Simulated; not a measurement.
**Single-point calculation of Ti$_{13}$Be$_{3}$**

- system: Ti$_{13}$Be$_{3}$ (disordered cell, 16 atoms in the cell)
- method: DFT PBE, scalar-relativistic, plane waves, PAW, no spin polarisation

It belongs to a series of runs on one base structure; here: last frame at 1950 K on a finer mesh. Figures and captions count atoms from 1; the log counts them from 0 in places.

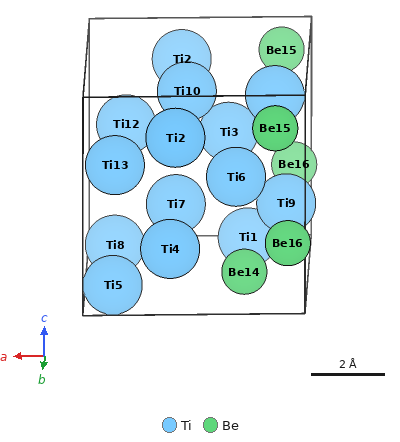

**Figure 1.** The input geometry (spheres-only view of the cell of the calculation, seen at an oblique angle; atoms are numbered from 1 in the order of the input).

Input
```yaml
crystal:
  lattice:
    - [6.145329, 0.115726, -0.024754]
    - [0.115726, 6.283031, -0.134956]
    - [-0.024754, -0.134956, 6.342707]
  atoms:
    - { symbol: Ti, position: [0.2803183781, 0.2124368937, 0.0674755506] }
    - { symbol: Ti, position: [0.5848305459, 0.9780735788, 0.8027674649] }
    - { symbol: Ti, position: [0.3658982736, 0.2315803646, 0.5591423081] }
    - { symbol: Ti, position: [0.6084540289, 0.951009779, 0.2840934092] }
    - { symbol: Ti, position: [0.8729494731, 0.7248558168, 0.0400707853] }
    - { symbol: Ti, position: [0.3179049315, 0.7536093757, 0.540593379] }
    - { symbol: Ti, position: [0.5967298973, 0.4661149175, 0.3142919766] }
    - { symbol: Ti, position: [0.8768888999, 0.2624804544, 0.0579814772] }
    - { symbol: Ti, position: [0.0990905765, 0.5016430635, 0.3260558037] }
    - { symbol: Ti, position: [0.5477609324, 0.4684830955, 0.831355147] }
    - { symbol: Ti, position: [0.1505037184, 0.4986827758, 0.8208562183] }
    - { symbol: Ti, position: [0.8285465307, 0.2085942735, 0.5890854032] }
    - { symbol: Ti, position: [0.862741399, 0.7614885582, 0.6019465221] }
    - { symbol: Be, position: [0.2788841947, 0.7902169957, 0.1186201423] }
    - { symbol: Be, position: [0.135480955, 0.9717131234, 0.8395251204] }
    - { symbol: Be, position: [0.0777132099, 0.9873624399, 0.318355601] }
basis:
  ecutwfc: 420
kpoints:
  mp_grid: { grid: [4, 4, 4] }
hamiltonian:
  xc: pbe
scf:
  occupations: { method: fermi_dirac, width: 0.168 }
output:
  forces: true
  stress: true
  eigenvalues: true
  populations: true
  write_density: true
  write_potential: true
  elf: true
  volumetric_format: npy
```

Run as:
```bash
dft run input.yaml --threads 2 --pin off --max-ram 5120MiB --backend cpu --events-out ev --progress --plain --runs-dir out
```

The program's output
```
band count auto-derived: 101 (N_el = 162.0; filled up to band 81; 98 by the electrons, moments and atoms)
Engine: dft, aarch64-unknown-linux-gnu
Pseudopotentials: kind: paw
Pseudopotential: Ti, paw, valence charge 12, recommended cutoff 420 eV (normal), Ti.paw
Pseudopotential: Be, paw, valence charge 2, recommended cutoff 420 eV (normal), Be.paw
Functional definition: PBE
  parameter kappa = 0.804
  parameter beta = 0.06672455060314922
  exchange = pbe_x(kappa = kappa, mu = beta*pi^2/3)
  correlation = pbe_c(beta = beta)
Crystal: 16 atoms, lattice volume = 244.700 Å³
Basis set: ecut = 420 eV, 4791 PW (Γ), exchange–correlation on 90×90×90 points (8 copies of the dense FFT grid, shifted against one another)
Bands: 101, of which v1, the nominal top of the filled ones, is band 81 counted from 1 (80 counted from 0)
Symmetry: 1 space group operations
Space group: P1 (ITA 1), of the structure as read, at distance tolerance 6.3e-5 Å
k-points: 36 of 64 (time reversal used)
Non-local potential: Ti, projectors of the file, l = 0: 3, l = 1: 2, l = 2: 3, l = 3: 1
Non-local potential: Be, projectors of the file, l = 0: 2, l = 1: 2, l = 2: 1
PAW form: soft (Blöchl's): semilocal exchange-correlation on the pseudo side does not see the compensation charge
PAW one-centre angular grid: Ti, 590 points (default); XC on 64 Gauss nodes
PAW one-centre angular grid: Be, 110 points (default); XC on 64 Gauss nodes
Initial density: superposition of atomic densities (neutral atoms: chi_scale 0, normalization atom), corrected by the library's trained network
Initial wavefunctions: pseudopotential atomic-orbital guess
Functional: x = pbe(κ = 0.804, μ = 0.2195149727645171), c = pbe(β = 0.06672455060314922)
SCF iter   1: F=—  HF=-32771.630955 eV  |F-HF|=—  |Δ(HF+E_count)|=         —  Δρ=7.84e-3  dr2=3.37e-1  ethr=1.77e-3  ⟨swp⟩=7.0  Hψ=15956  notcnv=0
preconditioner: auto → Kerker (q_TF=auto, 2.547 Å⁻¹)  [metal: Δε(μ)=0.005 eV  Ē_g=2.798 eV  σ=0.168 eV  W_gap=0.01  n_scr=80 (ndim 8)  ℏωp=18.1 eV  f_vac=0.000  D(μ)=21.63/eV (n_scr^D=252)]
SCF iter   2: F=—  HF=-32771.612934 eV  |F-HF|=—  |Δ(HF+E_count)|=   1.80e-2  Δρ=3.60e-3  dr2=6.19e-2  ethr=2.08e-4  ⟨swp⟩=1.1  Hψ=4238  notcnv=0
SCF iter   3: F=—  HF=-32771.609663 eV  |F-HF|=—  |Δ(HF+E_count)|=   3.27e-3  Δρ=7.54e-4  dr2=1.30e-3  ethr=3.82e-5  ⟨swp⟩=1.3  Hψ=3668  notcnv=0
SCF iter   4: F=—  HF=-32771.609661 eV  |F-HF|=—  |Δ(HF+E_count)|=   1.85e-6  Δρ=1.84e-4  dr2=9.69e-5  ethr=8.05e-7  ⟨swp⟩=2.0  Hψ=5113  notcnv=0
SCF iter   5: F=—  HF=-32771.609692 eV  |F-HF|=—  |Δ(HF+E_count)|=   3.12e-5  Δρ=4.31e-5  dr2=5.08e-6  ethr=5.98e-8  ⟨swp⟩=2.9  Hψ=7322  notcnv=0
SCF iter   6: F=—  HF=-32771.609692 eV  |F-HF|=—  |Δ(HF+E_count)|=   4.62e-7  Δρ=1.21e-5  dr2=3.87e-7  ethr=3.14e-9  ⟨swp⟩=2.0  Hψ=4690  notcnv=0
SCF iter   7: F=-32771.609692 eV  HF=-32771.609692 eV  |F-HF|=2.52e-8  |Δ(HF+E_count)|=   3.69e-8  Δρ=3.28e-6  dr2=3.96e-8  ethr=6.17e-11  ⟨swp⟩=9.0  Hψ=22394  notcnv=0
SCF 1 converged in 7 iterations: F = -32771.609692 eV  dr2 = 3.96e-8
  greatest PAW one-centre occupation: 0.999 electrons in one spin orbital (limit 2), on the Ti atom at site 6 (counted from 0), in its partial waves of l = 0
```

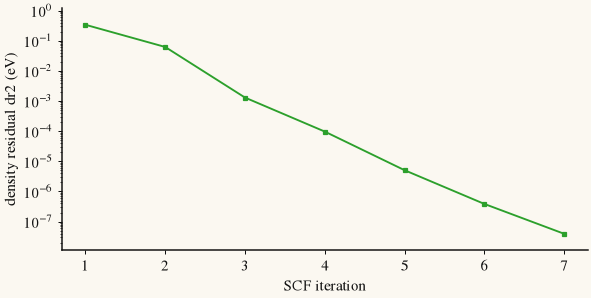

**Figure 2.** Convergence of the self-consistent field: density residual dr2 against the SCF iteration. The residual falls at every step.

```
SCF converged after 7 iterations
Free energy (F): -32771.609692 eV
Harris-Foulkes:  -32771.609692 eV  (|F-HF|=2.52e-8)
Internal energy: -32769.610000 eV  (E = F + TS)
E sigma→0 (E₀):  -32770.609846 eV
Entropy (-TS):   -1.999692 eV (-124.981 meV/atom)
Fermi energy:    12.856625 eV
--- Per-component energies (eV) ---
  E_band       = -2022.060912
  E_kinetic    = 3628.248794
  E_local      = -11839.420362  (includes V_loc(G=0)·N_el)
  E_nonlocal   = 129.195923
  E_hartree    = 4976.710347
  E_xc         = -1330.585019
  E_vxc        = -1653.514992  (∫ρ·V_xc dr)
  E_paw        = -13806.082804  (= ΣΔE_a)
  E_vpaw       = -2239.988218  (= ΣTr[D̂ρ^β])
  E_aug_tail   = 0.001621  (compensation charges beyond the density's cutoff)
  E_ewald      = -14527.678501
  E_smearing   = -1.999692  (= −TS)
  E_closure    = -0.000000  (closes the sum)
  Σ components = -32771.609692   (vs F -32771.609692, Δ=0.00e0)
--- Forces (eV/Å), atoms counted from 1 ---
  atom   1  Ti     2.11082160    -0.28515719     1.11773418
  atom   2  Ti    -1.14613393    -0.31563006     1.75830633
  atom   3  Ti    -1.19608745    -1.18887220    -0.69178771
  atom   4  Ti    -0.09544636     0.62680383     0.51339422
  atom   5  Ti     0.09725815     0.73924112     0.18859151
  atom   6  Ti     0.47142921     0.63379359     0.03730727
  atom   7  Ti    -0.28625458     0.84046166    -0.53518849
  atom   8  Ti    -1.25946683    -1.38899857    -0.09105497
  atom   9  Ti    -0.25789003    -0.06968542     0.07681892
  atom  10  Ti     1.86528838     1.02328481     0.68642947
  atom  11  Ti    -1.34060727     0.80472235     0.13880395
  atom  12  Ti     1.57213366     0.62881613    -0.55467808
  atom  13  Ti     0.12150764    -0.98490481    -0.91488014
  atom  14  Be     0.62691165    -0.49990704    -0.84341932
  atom  15  Be    -0.74612139    -0.63949971    -0.88828997
  atom  16  Be    -0.53736382     0.07555762     0.00190465
  max |Σ_I F_I| component: 2.61e-5 eV/Å
--- Stress (GPa, compression-positive) ---
        7.951582      -0.678744       0.294668
       -0.678744       4.198523       3.002112
        0.294669       3.002113       6.697070
  P = ⅓ Tr σ = 6.2824 GPa (62.824 kbar)
--- Band table (eV; the first three rows and the last of 36) ---
  k-point 0: bands = ["-43.6452", "-43.5889", "-43.5679", "-43.5020", "-43.4545", "-43.4263", "-43.4131", "-43.3938", "-43.3423", "-43.3062", "-43.2734", "-43.2584", "-43.1556", "-20.3494", "-20.3221", "-20.2336", "-20.2074", "-20.1797", "-20.1587", "-20.0548", "-20.0119", "-19.9748", "-19.9473", "-19.8983", "-19.8515", "-19.8384", "-19.8225", "-19.8079", "-19.7908", "-19.7802", "-19.7638", "-19.7465", "-19.6946", "-19.6712", "-19.6544", "-19.6288", "-19.6184", "-19.5994", "-19.5929", "-19.5770", "-19.5596", "-19.5297", "-19.5184", "-19.4747", "-19.4189", "-19.3733", "-19.3364", "-19.3006", "-19.2621", "-19.2384", "-19.1896", "-19.1439", "6.1983", "8.8899", "9.1871", "9.4524", "9.8400", "9.9139", "10.1930", "10.2889", "10.3093", "10.4075", "10.6339", "10.6636", "10.8298", "11.1068", "11.1910", "11.4422", "11.6143", "11.6492", "11.7979", "12.0533", "12.2321", "12.2805", "12.4318", "12.6757", "12.7292", "12.8732", "12.9197", "13.1325", "13.2172", "13.2367", "13.3017", "13.3933", "13.4816", "13.6107", "13.6609", "13.7327", "13.8498", "13.9202", "13.9808", "14.0219", "14.0780", "14.1251", "14.2236", "14.3184", "14.3883", "14.4567", "14.7453", "14.8569", "14.8955"]
  k-point 1: bands = ["-43.6394", "-43.5896", "-43.5725", "-43.5008", "-43.4586", "-43.4340", "-43.4087", "-43.3894", "-43.3424", "-43.3047", "-43.2746", "-43.2566", "-43.1563", "-20.3252", "-20.2962", "-20.2165", "-20.1934", "-20.1746", "-20.1421", "-20.0708", "-20.0404", "-20.0048", "-19.9672", "-19.9209", "-19.9048", "-19.8600", "-19.8342", "-19.7987", "-19.7806", "-19.7777", "-19.7547", "-19.7243", "-19.7073", "-19.6819", "-19.6635", "-19.6278", "-19.6096", "-19.5970", "-19.5800", "-19.5605", "-19.5348", "-19.5217", "-19.4966", "-19.4446", "-19.4173", "-19.3727", "-19.3445", "-19.3033", "-19.2768", "-19.2413", "-19.2045", "-19.1516", "6.4327", "8.1637", "9.3356", "9.5565", "9.8705", "10.0651", "10.2925", "10.3791", "10.4812", "10.6321", "10.7050", "10.8254", "10.8981", "11.1448", "11.2470", "11.4243", "11.6452", "11.6856", "11.8255", "11.9763", "12.0775", "12.3049", "12.3959", "12.4987", "12.5709", "12.7015", "12.7845", "12.8261", "13.0152", "13.1354", "13.2222", "13.2826", "13.4084", "13.4657", "13.6108", "13.6757", "13.7269", "13.7833", "13.9820", "14.0175", "14.1562", "14.1981", "14.2282", "14.3028", "14.4669", "14.5857", "14.6837", "14.8033", "14.8409"]
  k-point 2: bands = ["-43.6319", "-43.5920", "-43.5771", "-43.4995", "-43.4633", "-43.4378", "-43.4072", "-43.3855", "-43.3425", "-43.3031", "-43.2758", "-43.2549", "-43.1571", "-20.2967", "-20.2450", "-20.2105", "-20.1925", "-20.1592", "-20.1360", "-20.0763", "-20.0553", "-20.0456", "-20.0031", "-19.9516", "-19.9355", "-19.8728", "-19.8464", "-19.8066", "-19.7785", "-19.7734", "-19.7495", "-19.7146", "-19.6977", "-19.6915", "-19.6522", "-19.6406", "-19.5989", "-19.5863", "-19.5798", "-19.5565", "-19.5155", "-19.5034", "-19.4674", "-19.4234", "-19.4111", "-19.3835", "-19.3460", "-19.3043", "-19.2927", "-19.2407", "-19.2267", "-19.1597", "6.9107", "7.4029", "9.4708", "9.7205", "9.8073", "10.1884", "10.3341", "10.3642", "10.6635", "10.7861", "10.9167", "10.9930", "11.0477", "11.1679", "11.2405", "11.4501", "11.5945", "11.6825", "11.9227", "11.9796", "12.0131", "12.1925", "12.2511", "12.4117", "12.4985", "12.5328", "12.6352", "12.7829", "12.8433", "12.9104", "12.9649", "13.0637", "13.2154", "13.3178", "13.4385", "13.5725", "13.6173", "13.7664", "13.9970", "14.1490", "14.1972", "14.2328", "14.3556", "14.4793", "14.5129", "14.6191", "14.7052", "14.7500", "14.9943"]
  k-point 35: bands = ["-43.6185", "-43.6011", "-43.5706", "-43.4790", "-43.4706", "-43.4586", "-43.4113", "-43.4041", "-43.3375", "-43.2964", "-43.2723", "-43.2517", "-43.1563", "-20.2704", "-20.2053", "-20.1878", "-20.1200", "-20.1112", "-20.0978", "-20.0432", "-20.0279", "-20.0074", "-19.9728", "-19.9515", "-19.9388", "-19.9255", "-19.9031", "-19.8643", "-19.8420", "-19.8155", "-19.7888", "-19.7792", "-19.7315", "-19.7146", "-19.7014", "-19.6480", "-19.6423", "-19.5873", "-19.5636", "-19.5359", "-19.5033", "-19.5012", "-19.4418", "-19.4121", "-19.4073", "-19.3703", "-19.3178", "-19.3025", "-19.2817", "-19.2338", "-19.2213", "-19.1691", "7.6200", "8.3981", "9.1380", "9.2257", "9.4482", "9.5546", "9.7667", "9.9172", "10.9631", "11.1790", "11.1822", "11.3154", "11.4312", "11.5436", "11.5850", "11.6955", "11.8525", "11.8757", "11.9972", "12.0304", "12.0443", "12.2038", "12.2761", "12.3144", "12.3700", "12.4585", "12.5022", "12.5429", "12.5886", "12.6878", "12.7302", "12.8079", "12.8621", "12.9419", "13.0604", "13.1176", "13.2290", "13.3495", "13.5000", "13.5774", "13.7524", "14.0385", "14.1235", "14.4052", "14.6480", "14.7127", "14.8642", "15.0854", "15.1150"]
--- Löwdin populations: 16 sites ---
  site symbol       q [e]
     0     Ti     12.1595
     1     Ti     11.9673
     2     Ti     11.9520
     3     Ti     11.9525
     4     Ti     12.0577
     5     Ti     12.0906
     6     Ti     11.8614
     7     Ti     11.9648
     8     Ti     11.9934
     9     Ti     11.9172
    10     Ti     12.0608
    11     Ti     11.9108
    12     Ti     11.9704
    13     Be      0.9720
    14     Be      0.9612
    15     Be      0.9716
  spilling = 0.019980 (of n_electrons = 162.000000)
```

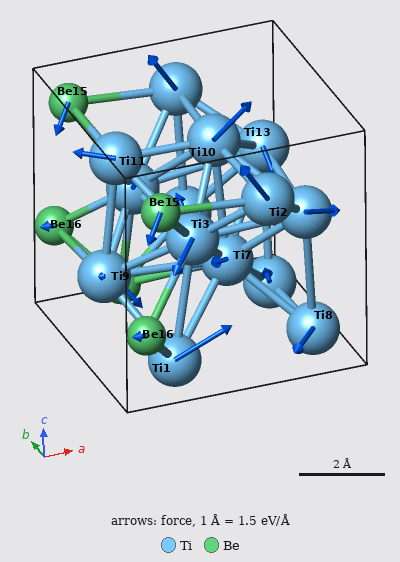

**Figure 3.** Forces on the atoms as blue arrows (ball-and-stick view of the cell of the calculation, seen at an oblique angle; atoms are numbered from 1 in the order of the input). The largest act on Ti1 (2.41 eV/Å); Ti10 (2.24 eV/Å); Ti2 (2.12 eV/Å); Ti8 (1.88 eV/Å), among others. The geometry is not a stationary point of this energy.

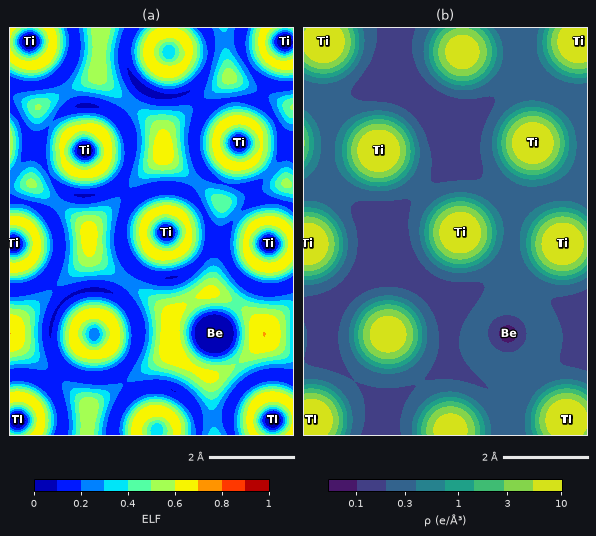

**Figure 4.** (a) ELF; (b) valence charge density (pseudo) on the (011) plane of the calculation cell. The section cuts through Ti and Be sites. Ti–Ti (2.49 Å): ρ is about 0.3 e/Å³ halfway; the ELF is about 0.15 at the midpoint (no localised pair between them). Ti–Be (2.51 Å): the density is about 0.23 e/Å³ at the midpoint; the ELF is about 0.20 at the midpoint; no shared electron pair. Ti–Ti (2.54 Å): ρ is about 0.29 e/Å³ halfway; the ELF is about 0.15 at the midpoint (no localised pair between them). Away from the nuclei the density in this plane falls to 0.14 e/Å³ at its lowest.The strong features right at Ti lie inside the PAW spheres (semicore, d or f shells) and say nothing about bonding. In a PAW calculation such maps are meaningful between the atoms, not at the nuclei.

Key numbers

| quantity | value |
| --- | --- |
| outcome | converged |
| electrons treated | 162 |
| free energy | −32771.6097 eV |
| Fermi energy | 12.857 eV |
| gap on the k-point mesh | none (metallic) |
| pressure | 6.28 GPa |
| largest force (length of the vector) | 2.405 eV/Å |
| hardware | 2 threads of Arm Neoverse V1, 24 GiB of memory available, shared host |
| wall time | 82 s (CPU time 2.7 min) |
| peak memory | 0.93 GiB |
